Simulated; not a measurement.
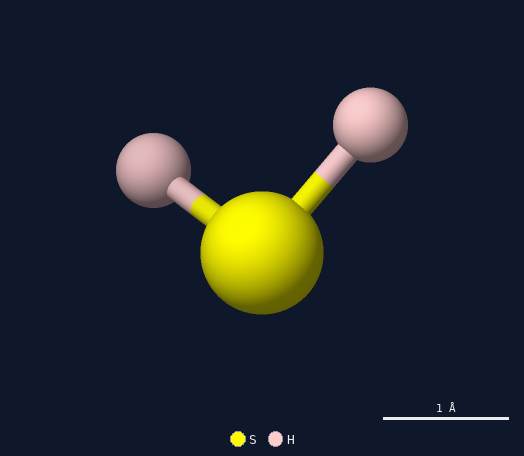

Every bond is drawn as one stick, whatever its order.

The computed structure is the end point of a PBE0-D4/def2-TZVP optimisation.

What is the molecular formula?

H2S, 3 atoms: 2 hydrogen and 1 sulfur.

Count the bonded pairs by element.

2 S–H. Sticks follow a distance rule.

The PBE0-D4/def2-TZVP relaxation behind this (3 atoms in its input) took 0.75 s (wall time) on 4 threads of Arm Neoverse V1. The host was shared, and the program was a development build.
